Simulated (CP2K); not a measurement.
# Core excitations of 1,4-dioxane at the O K edge

1,4-dioxane (C₄H₈O₂) as a free molecule: its O 1s excitations, computed by linear-response time-dependent DFT in CP2K (PBE with 45 % exact exchange, aug-cc-pVDZ basis) at a relaxed geometry; the core level is corrected by the GW2X method. Each line is drawn as a Gaussian of 0.4 eV full width. The dashed line marks the ionisation threshold.

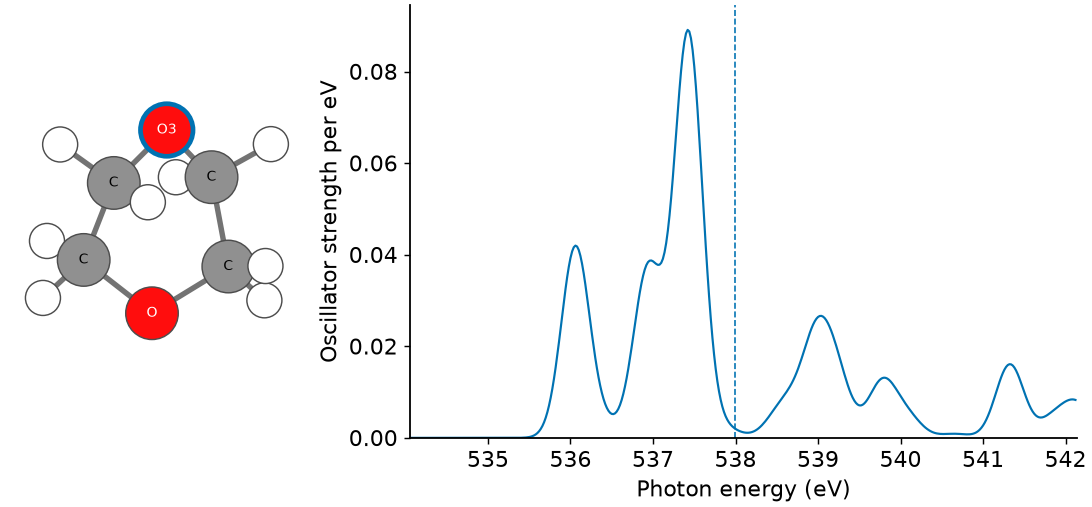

The first maximum lies at 536.1 eV, 1.9 eV below the threshold at 538.0 eV. O3 stands for two atoms with the same bonds; the curves are for one atom. Measured lines are widened by vibrations, which aren't included, and lines and thresholds may lie up to about 3 eV away. Above the threshold the continuum is cut into single lines by the finite basis, so their positions mean little.

Run time: 20 s on 4 threads of Arm Neoverse V1, shared host (CP2K, core-level spectrum, PBEh(45%), all-electron, C4H8O2, 14 atoms, basis aug-cc-pVDZ).
